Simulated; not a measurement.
# States across NbB₂/PtO₂/NbB₂

The density of states of NbB₂/PtO₂/NbB₂, layer by layer along the current (PBE). Dotted lines bound the barrier, the dashed one is the Fermi level; the scale's end colour stands for higher values too. The parts are NbB2 AlB2 (0001), PtO2 1T layers and NbB2 AlB2 (0001). Spin–orbit coupling is left out. The stack stands between vacuum, so its outermost layers are free surfaces.

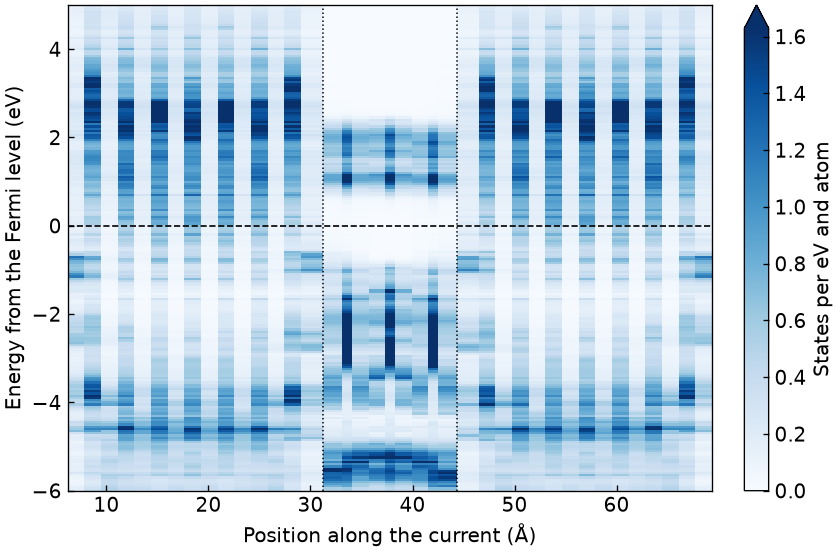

Within 0.15 eV of the Fermi level the layers inside both electrodes have 0.42 to 0.75 (Nb) and about 0.12 (B) states per eV and atom; the barrier's first layer has 0.024 (O), its last one 0.025 (O), and those between them 0.00068 to 0.024 (Pt) and 0.00034 to 0.015 (O). States of a metal reach a little way into an insulator beside it; here few of them are left in the middle. In its middle layer next to nothing lies between −0.8 and 0.6 eV, so holes face a barrier of roughly 0.8 eV and electrons one of 0.6 eV. PBE makes the gap too small as a rule, and with it the barriers.

Values given without a source come from calculations.

Cost of the run (SCF, transmission and DOS, PBE, Nb14B32Pt3O6, 55 atoms, k-mesh 12×12×1, cutoff 420 eV): 5.8 min of wall time on 4 threads of Arm Neoverse V1, shared host.
